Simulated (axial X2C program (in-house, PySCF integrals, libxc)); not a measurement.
**IrN: relativistic diatomic calculation**

IrN, single determinant with M_S = 1 and |Λ| = 1 (not the lowest found). Computed at this level: PBE0, spin-free X2C-1e, Ir dyall-cv3z, N dyall-av3z (cores contracted) (axial X2C program (in-house, PySCF integrals, libxc)).

## Summary

| quantity | value |
| --- | --- |
| outcome | converged |
| bond length rₑ | 1.627 Å |
| ωₑ | 1129 cm⁻¹ |
| energy at the minimum | −17884.22157 hartree |
| depth below the fragments | 4.45 eV |
| largest ⟨S²⟩ along the curve | 2.01 |
| hardware | 1 thread of Arm Neoverse V1, 24 GiB of memory available, shared host |
| wall time | 15 s |
| peak memory | 0.95 GiB |

## Remarks

Caveats: 5 of the 10 points asked for were kept.

## Input file
```
{"zs": [77, 7], "q": 0, "bas": ["dyall-cv3z", "dyall-av3z"], "levels": ["PBE0", "HF", "r2SCAN0"], "cc": true, "r0": 1.75, "thr": -2.0, "nmax": 90, "npts": 10, "nst": 2, "ntry": 6}
```

The line is the task of a batch: nuclear charges, charge, bases, the levels to run, a first guess of the distance and further settings. This report covers PBE0 without spin-orbit coupling. The log is that of the reference distance 1.586 Å, started from orbitals converged before.

The run was one of a batch that the task file lists, launched with:
```bash
python <driver script> task.json out
```

## Output
```
spin-free X2C-1e  PBE0
basis functions 235  fitting functions 1171  grid points 5071
iter        total energy     max residual
   1     -17884.219584638     7.98e-05
   2     -17884.219584672     4.92e-05
   3     -17884.219584681     6.30e-05
   4     -17884.219584717     1.48e-05
   5     -17884.219584720     1.76e-05
converged
one-electron -24881.39348246  Coulomb 7176.98035780  exact exchange -88.48576385  xc functional -271.16087066  nuclear repulsion 179.84017446
```

## The points of the curve

```
R (Å)    E (hartree)  dipole (D; origin at the first atom, positive when the second is positive)  highest filled (eV)  lowest empty (eV)
1.491  −17884.194827                                                                       −1.88                −5.14              −4.11
1.538  −17884.211282                                                                       −2.13                −5.33              −4.13
1.586  −17884.219585                                                                       −2.34                −5.52              −4.15
1.641  −17884.221320                                                                       −2.55                −5.73              −4.16
1.697  −17884.216641                                                                       −2.73                −5.94              −4.16
```

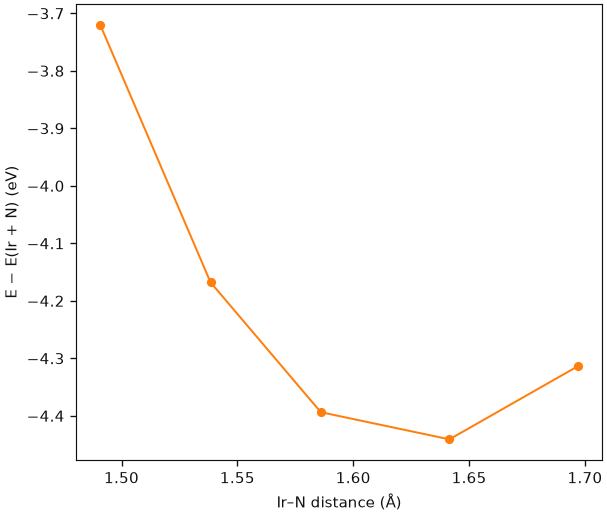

**Figure 1.** Energy at 5 bond lengths, for one set of occupations held fixed; the line joins the points. A polynomial of degree 3 through 5 points gives rₑ = 1.627 Å, ωₑ = 1129 cm⁻¹ and Bₑ = 0.4881 cm⁻¹. The minimum lies 4.45 eV below Ir + N, each computed as one determinant at the same level.

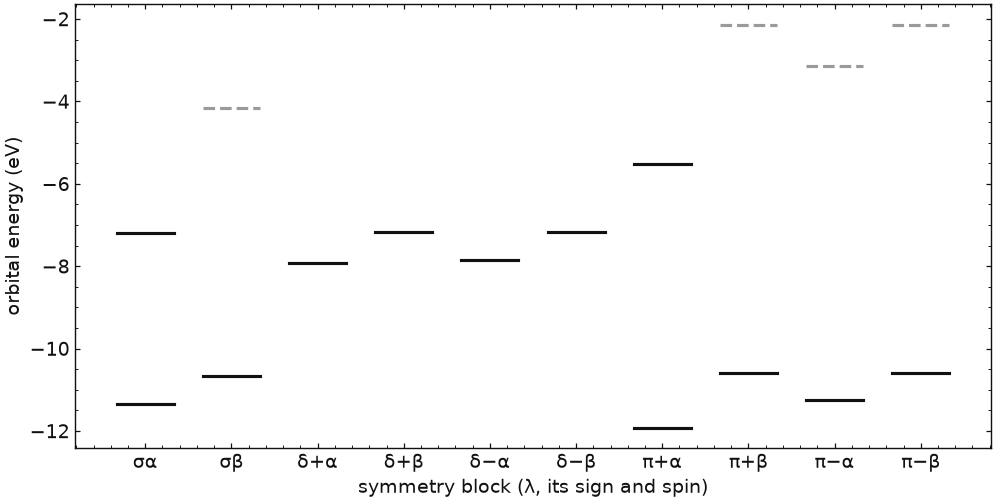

**Figure 2.** Orbital energies near the frontier at 1.59 Å, filled (solid) and empty (dashed); a label such as π−α means λ = −1 and α spin. The highest filled orbital (π+α; 37 % Ir d, 36 % N p) lies at −5.52 eV, the lowest empty one (σβ; 50 % Ir s, 21 % N p) at −4.15 eV.
